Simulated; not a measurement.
# Geometry relaxation of Ta

Ta (Im-3m, 1 atom in the cell), computed with DFT, PBEsol, PAW with the program's default frozen-core files, scalar-relativistic, no spin polarisation.

The structure was built on a prototype by a generator; it need not be a known phase. It belongs to a series of runs on one base structure; here: bulk cell relaxed.

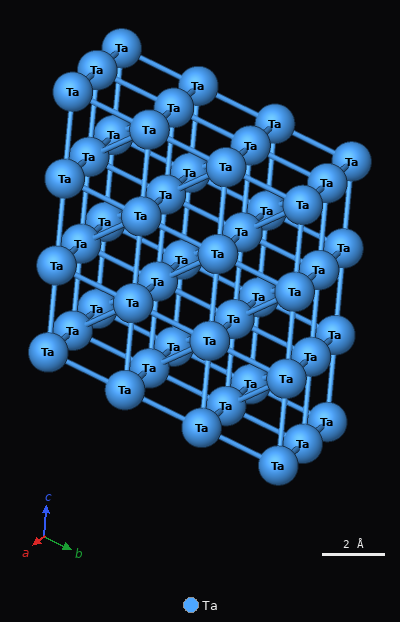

Figure 1. The structure as given in the input (ball-and-stick view of the cell of the calculation, repeated 2 × 3 × 3, seen slightly off an axis).

## The input
```yaml
crystal:
  lattice:
    - [-1.6418947464, 1.6418947464, 1.6418947464]
    - [1.6418947464, -1.6418947464, 1.6418947464]
    - [1.6418947464, 1.6418947464, -1.6418947464]
  atoms:
    - { symbol: Ta, position: [0.0, 0.0, 0.0] }
kpoints:
  mp_grid: { grid: [19, 19, 19] }
scf:
  occupations: { method: fermi_dirac, width: 0.05 }
hamiltonian:
  xc: pbesol
  pseudopotentials: { kind: paw }
output:
  forces: true
  stress: true
  write_density: true
  write_potential: true
  elf: true
  volumetric_format: npy
relax:
  f_tol: 0.005
  max_steps: 40
  cell: {}
```

Run on 1 thread of Intel Xeon (Granite Rapids), 32 GiB of memory available, shared host.

Run as:
```bash
dft run input.yaml --threads 1 --pin off --max-ram 3584MiB --backend cpu --events-out ev --progress --plain --runs-dir out
```

## The program's output
```
Engine: dft, x86_64-unknown-linux-gnu
Pseudopotentials: kind: paw
Pseudopotential: Ta, paw, valence charge 13, recommended cutoff 420 eV (normal), Ta.paw
Functional definition: PBEsol
  exchange = pbesol_x
  correlation = pbesol_c
Crystal: 1 atoms, lattice volume = 17.705 Å³
Basis set: ecut = 420 eV, 369 PW (Γ), exchange–correlation on 40×40×40 points (8 copies of the dense FFT grid, shifted against one another)
Bands: 11, of which v1, the nominal top of the filled ones, is band 7 counted from 1 (6 counted from 0)
Symmetry: 48 space group operations
Space group: Im-3m (ITA 229), of the structure as read, at distance tolerance 2.6e-5 Å
k-points: 220 of 6859
Non-local potential: Ta, projectors of the file, l = 0: 3, l = 1: 2, l = 2: 2, l = 3: 1
PAW form: soft (Blöchl's): semilocal exchange-correlation on the pseudo side does not see the compensation charge
PAW frozen core: Ta, regenerated for the run's functional, and the local potential with it (the file was generated under x = pbe(κ = 0.804, μ = 0.2195149727645171), c = pbe(β = 0.06672455060314922))
PAW one-centre angular grid: Ta, 590 points (default); XC on 64 Gauss nodes
Initial density: superposition of atomic densities (neutral atoms: chi_scale 0, normalization atom), corrected by the library's trained network
Initial wavefunctions: pseudopotential atomic-orbital guess
Functional: x = pbesol(κ = 0.804, μ = 0.12345679012345678), c = pbesol(β = 0.046)
SCF iter   1: F=—  HF=-9806.503470 eV  |F-HF|=—  |Δ(HF+E_count)|=         —  Δρ=2.18e-3  dr2=2.21e-4  ethr=1.77e-3  ⟨swp⟩=5.8  Hψ=14034  notcnv=0
preconditioner: auto → none  [metal: Δε(μ)=0.014 eV  Ē_g=8.462 eV  σ=0.050 eV  W_gap=0.07  n_scr=0 (ndim 8)  ℏωp=19.7 eV  f_vac=0.000  D(μ)=1.37/eV (n_scr^D=12)]
SCF iter   2: F=—  HF=-9806.503281 eV  |F-HF|=—  |Δ(HF+E_count)|=   1.89e-4  Δρ=1.03e-3  dr2=4.78e-5  ethr=1.70e-6  ⟨swp⟩=2.1  Hψ=5342  notcnv=0
SCF iter   3: F=—  HF=-9806.503320 eV  |F-HF|=—  |Δ(HF+E_count)|=   3.92e-5  Δρ=1.49e-4  dr2=1.40e-6  ethr=3.68e-7  ⟨swp⟩=1.1  Hψ=2434  notcnv=0
iter 4 did not close the SCF: its close was put off for the readings that it lacked (scf_convergence_deferred on its scf_iter line)
SCF iter   4: F=-9806.503320 eV  HF=-9806.503320 eV  |F-HF|=4.31e-8  |Δ(HF+E_count)|=   2.52e-7  Δρ=4.23e-5  dr2=9.16e-8  ethr=1.08e-8  ⟨swp⟩=2.1  Hψ=3638  notcnv=0
iter 5 did not close the SCF: its close was put off for the readings that it lacked (scf_convergence_deferred on its scf_iter line)
SCF iter   5: F=-9806.503320 eV  HF=-9806.503320 eV  |F-HF|=1.13e-8  |Δ(HF+E_count)|=   2.65e-8  Δρ=2.16e-5  dr2=2.22e-8  ethr=7.05e-10  ⟨swp⟩=1.1  Hψ=2480  notcnv=0
SCF iter   6: F=-9806.503320 eV  HF=-9806.503320 eV  |F-HF|=3.64e-12  |Δ(HF+E_count)|=   9.34e-9  Δρ=4.58e-7  dr2=1.70e-11  ethr=1.71e-10  ⟨swp⟩=5.9  Hψ=11694  notcnv=0
SCF 1 converged in 6 iterations: F = -9806.503320 eV  dr2 = 1.70e-11
  greatest PAW one-centre occupation: 1.000 electrons in one spin orbital (limit 2), on the Ta atom at site 0 (counted from 0), in its partial waves of l = 0
relax step   1: F+E_penalty+E_count = -9806.50331959 eV  Δ(F+E_penalty+E_count) = +0.000e0 eV  max|allowed force component| = 0.000e0 eV/Å  Δτ_max = 0.0000 Å  P = -0.329 GPa  Ω = 17.705 Å³  (6 SCF iters, dr2 threshold 1.00e-7 eV, accepted)
Crystal: 1 atoms, lattice volume = 17.597 Å³
Basis set: ecut = 420 eV, 321 PW (Γ), exchange–correlation on 40×40×40 points (8 copies of the dense FFT grid, shifted against one another)
Initial density: handed on by an earlier stage of this run
Initial wavefunctions: those handed on with the density
iter 1 solved again at ethr=7.74e-8 eV; its pass at ethr=3.10e-3 eV (dr2=1.01e-5 eV) is discarded
SCF iter   1: F=—  HF=-9806.503151 eV  |F-HF|=—  |Δ(HF+E_count)|=         —  Δρ=1.87e-4  dr2=4.39e-6  ethr=7.74e-8  ⟨swp⟩=2.5  Hψ=16778  notcnv=0
preconditioner: auto → none  [metal: Δε(μ)=0.004 eV  Ē_g=8.513 eV  σ=0.050 eV  W_gap=0.02  n_scr=0 (ndim 8)  ℏωp=19.8 eV  f_vac=0.000  D(μ)=1.37/eV (n_scr^D=12)]
SCF iter   2: F=—  HF=-9806.503154 eV  |F-HF|=—  |Δ(HF+E_count)|=   2.55e-6  Δρ=6.93e-5  dr2=3.19e-7  ethr=3.37e-8  ⟨swp⟩=2.4  Hψ=3303  notcnv=0
SCF iter   3: F=-9806.503155 eV  HF=-9806.503155 eV  |F-HF|=5.06e-8  |Δ(HF+E_count)|=   8.25e-7  Δρ=1.39e-5  dr2=7.86e-9  ethr=7.69e-10  ⟨swp⟩=8.3  Hψ=11786  notcnv=0
SCF 2 converged in 3 iterations: F = -9806.503155 eV  dr2 = 7.86e-9
relax step   2: F+E_penalty+E_count = -9806.50315478 eV  Δ(F+E_penalty+E_count) = +1.648e-4 eV  max|allowed force component| = 0.000e0 eV/Å  Δτ_max = 0.0000 Å  P = +0.934 GPa  Ω = 17.597 Å³  energy of the carried Pulay correction = +3.620e-5 eV  (3 SCF iters, dr2 threshold 1.00e-7 eV, rejected (line search))
Crystal: 1 atoms, lattice volume = 17.677 Å³
iter 1 solved again at ethr=4.14e-8 eV; its pass at ethr=3.10e-3 eV (dr2=5.38e-6 eV) is discarded
SCF iter   1: F=—  HF=-9806.503356 eV  |F-HF|=—  |Δ(HF+E_count)|=         —  Δρ=1.28e-4  dr2=2.28e-6  ethr=4.14e-8  ⟨swp⟩=2.5  Hψ=16806  notcnv=0
preconditioner: auto → none  [metal: Δε(μ)=0.012 eV  Ē_g=8.476 eV  σ=0.050 eV  W_gap=0.06  n_scr=0 (ndim 8)  ℏωp=19.7 eV  f_vac=0.000  D(μ)=1.37/eV (n_scr^D=12)]
SCF iter   2: F=—  HF=-9806.503359 eV  |F-HF|=—  |Δ(HF+E_count)|=   2.45e-6  Δρ=4.48e-5  dr2=1.47e-7  ethr=1.76e-8  ⟨swp⟩=2.4  Hψ=3341  notcnv=0
SCF iter   3: F=—  HF=-9806.503358 eV  |F-HF|=—  |Δ(HF+E_count)|=   5.18e-7  Δρ=9.62e-6  dr2=3.81e-9  ethr=1.13e-9  ⟨swp⟩=2.0  Hψ=2913  notcnv=0
SCF iter   4: F=-9806.503358 eV  HF=-9806.503358 eV  |F-HF|=7.28e-12  |Δ(HF+E_count)|=   2.44e-8  Δρ=2.50e-7  dr2=5.73e-12  ethr=1.00e-12  ⟨swp⟩=4.8  Hψ=11246  notcnv=0
SCF 3 converged in 4 iterations: F = -9806.503358 eV  dr2 = 5.73e-12
relax step   3: F+E_penalty+E_count = -9806.50335817 eV  Δ(F+E_penalty+E_count) = -3.858e-5 eV  max|allowed force component| = 0.000e0 eV/Å  Δτ_max = 0.0000 Å  P = -0.002 GPa  Ω = 17.677 Å³  energy of the carried Pulay correction = +9.448e-6 eV  (4 SCF iters, accepted)
Initial wavefunctions: pseudopotential atomic-orbital guess (no wavefunctions were taken with the density)
iter 1 solved again at ethr=4.69e-8 eV; its pass at ethr=3.10e-3 eV (dr2=6.10e-6 eV) is discarded
SCF iter   1: F=—  HF=-9806.503349 eV  |F-HF|=—  |Δ(HF+E_count)|=         —  Δρ=1.79e-6  dr2=5.86e-11  ethr=4.69e-8  ⟨swp⟩=3.1  Hψ=20587  notcnv=0
eigensolver tolerance schedule: the retry pair's looser diagonalisation over-reported the residual by 104070.09 of it (diagonalisation noise at an unbounded share of the residual, at the tolerance the schedule requests for it); recorded, not acted on — ethr = c·dr2/N_el stays at c = 1.0e-1
preconditioner: auto → none  [metal: Δε(μ)=0.012 eV  Ē_g=8.475 eV  σ=0.050 eV  W_gap=0.06  n_scr=0 (ndim 8)  ℏωp=19.7 eV  f_vac=0.000  D(μ)=1.37/eV (n_scr^D=12)]
SCF iter   2: F=—  HF=-9806.503351 eV  |F-HF|=—  |Δ(HF+E_count)|=   2.39e-6  Δρ=9.26e-7  dr2=1.51e-11  ethr=1.00e-12  ⟨swp⟩=2.9  Hψ=4438  notcnv=0
SCF iter   3: F=-9806.503351 eV  HF=-9806.503351 eV  |F-HF|=1.82e-12  |Δ(HF+E_count)|=  2.18e-11  Δρ=7.12e-8  dr2=3.72e-13  ethr=1.00e-12  ⟨swp⟩=6.1  Hψ=10632  notcnv=0
SCF 4 converged in 3 iterations: F = -9806.503351 eV  dr2 = 3.72e-13
relax step   4: F+E_penalty+E_count = -9806.50335115 eV  Δ(F+E_penalty+E_count) = +7.011e-6 eV  max|allowed force component| = 0.000e0 eV/Å  Δτ_max = 0.0000 Å  P = -0.003 GPa  Ω = 17.677 Å³  stress off target by 2.74e-3 GPa  SCF on the basis re-selected at this cell (its energy is not comparable with the rows above)  (3 SCF iters)
```

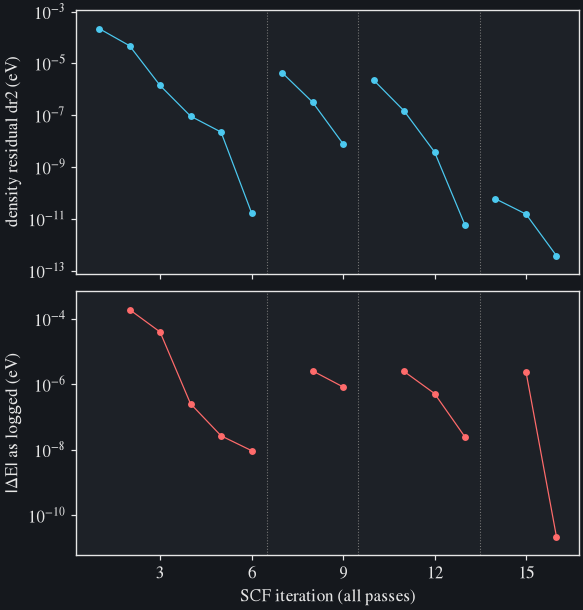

Figure 2. Convergence of the self-consistent field: density residual dr2 and size of the energy change against the SCF iteration. The dotted lines part the SCF passes of the relaxation: geometry steps, rejected trials and re-solves on a re-selected basis. The passes take 6, 3, 4 and 3 iterations.

```
basis re-selected at this cell: Δ(F+E_penalty+E_count) = +7.011e-6 eV, ΔP = -0.001 GPa vs the last step (what re-selecting the basis moved, of the pressure what is left beyond the Pulay correction that the steps carried, after the strain that the cell walked since its last selection, with what the two solves' SCF thresholds leave and, on support functions, any second-order correction that the steps lacked; it is no measure of the basis error at this ecutwfc). This SCF's stress stands 2.74e-3 GPa from its target on what of the cell is left free (relax.cell.stress_tol is 5.00e-2 GPa) and its largest allowed force component is 0.00e0 eV/Å (relax.f_tol is 5.00e-3 eV/Å): within both
SCF converged after 3 iterations
Free energy (F): -9806.503351 eV
Harris-Foulkes:  -9806.503351 eV  (|F-HF|=1.82e-12)
Internal energy: -9806.492115 eV  (E = F + TS)
E sigma→0 (E₀):  -9806.497733 eV
Entropy (-TS):   -0.011236 eV (-11.236 meV/atom)
Fermi energy:    18.856539 eV
--- Per-component energies (eV) ---
  E_band       = -99.922564
  E_kinetic    = 366.712047
  E_local      = -539.299010  (includes V_loc(G=0)·N_el)
  E_nonlocal   = 17.759609
  E_hartree    = 187.142197
  E_xc         = -217.156253
  E_vxc        = -204.037520  (∫ρ·V_xc dr)
  E_paw        = -8272.673390  (= ΣΔE_a)
  E_vpaw       = -115.342214  (= ΣTr[D̂ρ^β])
  E_aug_tail   = 0.000138  (compensation charges beyond the density's cutoff)
  E_ewald      = -1349.191099
  E_core_change = 0.213646  (= ΣΔE_core)
  E_smearing   = -0.011236  (= −TS)
  E_closure    = 0.000000  (closes the sum)
  Σ components = -9806.503351   (vs F -9806.503351, Δ=0.00e0)
--- Forces (eV/Å), atoms counted from 1 ---
  atom   1  Ta     0.00000000    -0.00000000     0.00000000
  max |Σ_I F_I| component: 3.18e-32 eV/Å
--- Stress (GPa, compression-positive) ---
       -0.002738      -0.000000       0.000000
        0.000000      -0.002738      -0.000000
       -0.000000       0.000000      -0.002738
  P = ⅓ Tr σ = -0.0027 GPa (-0.027 kbar)
--- Band table (eV; the first three rows and the last of 220) ---
  k-point 0: bands = ["-48.1282", "-14.0443", "-14.0443", "-14.0443", "10.8904", "19.5880", "19.5880", "19.5880", "22.9254", "22.9254", "33.5819"]
  k-point 1: bands = ["-48.1248", "-14.0815", "-14.0557", "-14.0445", "11.0172", "19.5045", "19.5654", "19.7130", "22.7849", "22.9253", "33.6985"]
  k-point 2: bands = ["-48.1150", "-14.1879", "-14.0885", "-14.0452", "11.3858", "19.2726", "19.4709", "20.0842", "22.4808", "22.9311", "34.0017"]
  k-point 219: bands = ["-47.9093", "-14.9186", "-14.9120", "-14.9120", "14.9778", "14.9945", "25.4057", "25.4057", "25.7979", "27.4310", "28.1794"]
--- Relaxed structure (3 steps of the walk, 2 accepted, 1 SCFs on fresh bases) ---
  F+E_penalty+E_count = -9806.50335115 eV   max|allowed force component| = 0.000e0 eV/Å   (the final SCF, on the basis selected at the relaxed cell)
  cell:  # Å, volume = 17.6768 Å³
    - [-1.641024108806879, 1.641024108806879, 1.641024108806879]
    - [1.641024108806879, -1.641024108806879, 1.641024108806879]
    - [1.641024108806879, 1.641024108806879, -1.641024108806879]
  atoms:
    - { symbol: Ta, position: [0.0, 0.0, 0.0] }
```

## File v_z.tsv
```
# z_ang	v_es[eV]	v_tot[eV]
# format = dft-planar-average/11
# xc	pbesol
# density_cutoff_ev	1680
# datasets	Ta=:simpson_from_first_knot:soft:shift=-1016877
# lattice	-1.641024109	1.641024109	1.641024109
# lattice	1.641024109	-1.641024109	1.641024109
# lattice	1.641024109	1.641024109	-1.641024109
# sites	1
# site	73	0.000000000	0.000000000	0.000000000
0.000000	-8.725137e-1	-1.633901e1
0.142117	-3.298143e-1	-1.569020e1
0.284234	1.215661e0	-1.382198e1
0.426351	3.531357e0	-1.097456e1
0.568467	6.286001e0	-7.517239e0
0.710584	9.131609e0	-3.869535e0
0.852701	1.179005e1	-4.155633e-1
0.994818	1.408603e1	2.558646e0
1.136935	1.589473e1	4.843791e0
1.279052	1.706699e1	6.263265e0
1.421169	1.747135e1	6.735601e0
1.563285	1.706699e1	6.263265e0
1.705402	1.589473e1	4.843791e0
1.847519	1.408603e1	2.558646e0
1.989636	1.179005e1	-4.155633e-1
2.131753	9.131609e0	-3.869535e0
2.273870	6.286001e0	-7.517239e0
2.415987	3.531357e0	-1.097456e1
2.558103	1.215661e0	-1.382198e1
2.700220	-3.298143e-1	-1.569020e1
```

## Trajectory as extended XYZ (Å, eV, eV/Å), 4 frames, from step=1 to step=4
```
1
Lattice="-1.6419 1.6419 1.6419 1.6419 -1.6419 1.6419 1.6419 1.6419 -1.6419" Properties=species:S:1:pos:R:3:forces:R:3 step=1 energy=-9806.50332 pressure_GPa=-0.33
Ta    0.0000    0.0000    0.0000    0.0000   0.0000   0.0000
1
Lattice="-1.6386 1.6386 1.6386 1.6386 -1.6386 1.6386 1.6386 1.6386 -1.6386" Properties=species:S:1:pos:R:3:forces:R:3 step=2 energy=-9806.50316 pressure_GPa=0.93 accepted=F
Ta    0.0000    0.0000    0.0000    0.0000   0.0000   0.0000
1
Lattice="-1.6410 1.6410 1.6410 1.6410 -1.6410 1.6410 1.6410 1.6410 -1.6410" Properties=species:S:1:pos:R:3:forces:R:3 step=3 energy=-9806.50336 pressure_GPa=-0.00
Ta    0.0000    0.0000    0.0000    0.0000   0.0000   0.0000
1
Lattice="-1.6410 1.6410 1.6410 1.6410 -1.6410 1.6410 1.6410 1.6410 -1.6410" Properties=species:S:1:pos:R:3:forces:R:3 step=4 energy=-9806.50335 pressure_GPa=-0.00
Ta    0.0000    0.0000    0.0000    0.0000   0.0000   0.0000
```

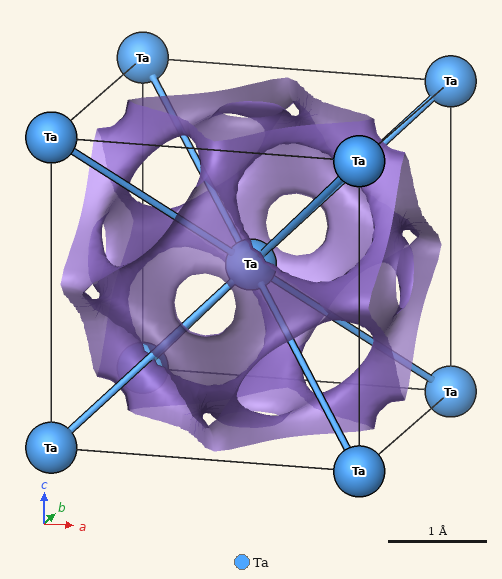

Figure 3. Isosurface of the electron localisation function at 0.45 (purple), seen slightly off an axis. Only the valence region is drawn (cores and ρ < 0.01 e/Å³ removed). Sticks mark near contacts. The outline is the cell set on symmetry axes. The ELF exceeds this value in one network that runs through the whole crystal, counted in one cell of 2 atoms. Along the contacts the grid gives the following. Ta–Ta (2.84 Å): the ELF is about 0.30 at the midpoint; no shared electron pair. Core electrons are frozen (PAW), so the fields are smoothed inside the atomic spheres.

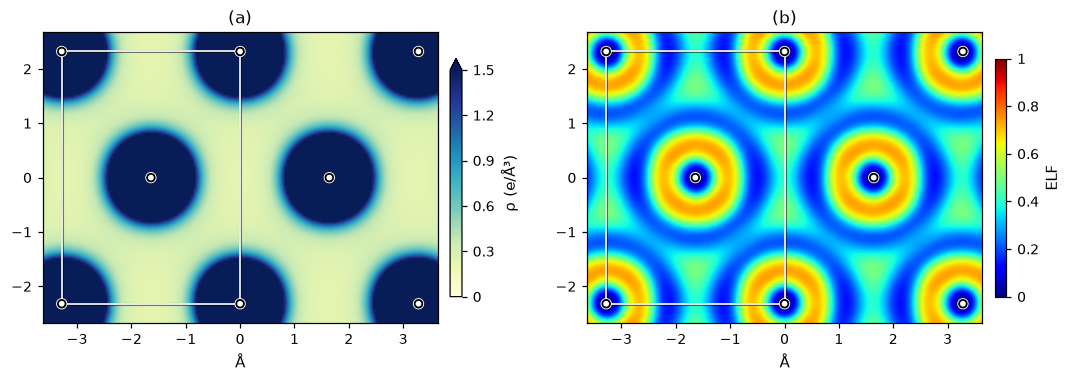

Figure 4. (a) valence charge density (pseudo); (b) ELF on the (011̄) plane of the conventional cell. Circles mark the nuclei in the plane (Ta). Ta–Ta (2.84 Å): ρ at the midpoint is about 0.31 e/Å³; the ELF is about 0.30 at the midpoint; no shared electron pair. Away from the nuclei the density in this plane falls to 0.23 e/Å³ at its lowest. The strong features right at Ta lie inside the PAW spheres (semicore, d or f shells) and say nothing about bonding.

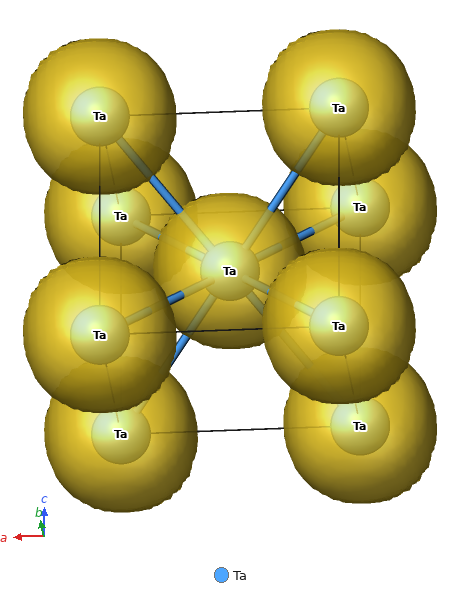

Figure 5. Isosurface of the valence electron density at 0.5 e/Å³ (yellow), seen at an oblique angle. Sticks mark near contacts. The outline is the cell set on symmetry axes. At this value the density breaks into separate islands; it holds about 70 % of the electrons treated as valence (semicore included). It is pinched off along the Ta–Ta (2.84 Å) contacts. On the grid the lowest density along these lines, outside the cores, is 0.31 e/Å³ (Ta–Ta, 2.84 Å).

## Summary

| quantity | value |
| --- | --- |
| outcome | converged |
| space group (tolerance 0.01 Å) | Im-3m (229) |
| electrons treated | 13 |
| free energy | −9806.5034 eV |
| Fermi energy | 18.857 eV |
| pressure | 0.00 GPa |
| final volume | 17.68 Å³ |
| largest force (length of the vector) at the end | under 0.001 eV/Å |
| final cell | a = 2.842 Å, b = 2.842 Å, c = 2.842 Å, α = 109.47°, β = 109.47°, γ = 109.47° |
| wall time | 4.8 s |
| peak memory | 0.41 GiB |

## Notes

Spin–orbit coupling is left out, which matters for Ta.
